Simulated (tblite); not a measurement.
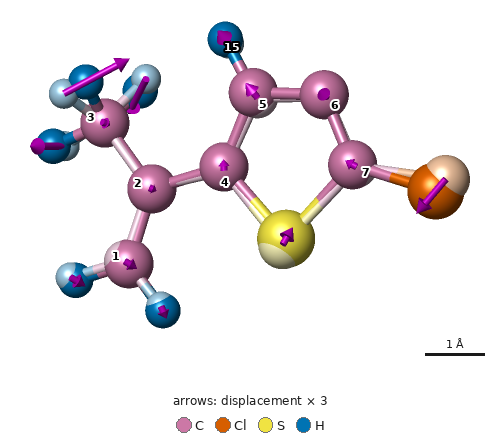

This is a relaxation of C₇H₆ClS (multiplicity 2). The starting structure is drawn faded, the final one solid; purple arrows show the displacements, 3 times their true length. The two geometries are superimposed by the best rigid fit.

Style: ball-and-stick. Shown at a tilt.

All numbers below come from GFN2-xTB geometry optimisation, gas phase in tblite. 

Q: Describe the change and its energy.

A: An H atom moves most after the best rigid fit: 0.42 Å. By element the largest moves are H 0.42 Å, Cl 0.26 Å, S 0.12 Å, C 0.11 Å. Near-neighbour distances that change, for instance: C–S 1.893 → 1.782 Å, C–Cl 1.764 → 1.698 Å, C–C 1.346 → 1.394 Å, C–H 1.131 → 1.086 Å. Bond angles that change, for instance: Cl–C–S 128.7° → 120.0°, C–C–Cl 125.5° → 131.5°, C–C–H 106.1° → 110.4°. Among other motions, torsion angles change about C–C by about 25°. After 57 geometry steps the energy has fallen by 45.2 kJ/mol.

Time and hardware: the GFN2-xTB geometry optimisation behind this (15 atoms in its input) needed 0.45 s of wall time on one thread of Arm Neoverse V2, with a peak memory of 0.18 GiB. The host was shared, so the time is rough.
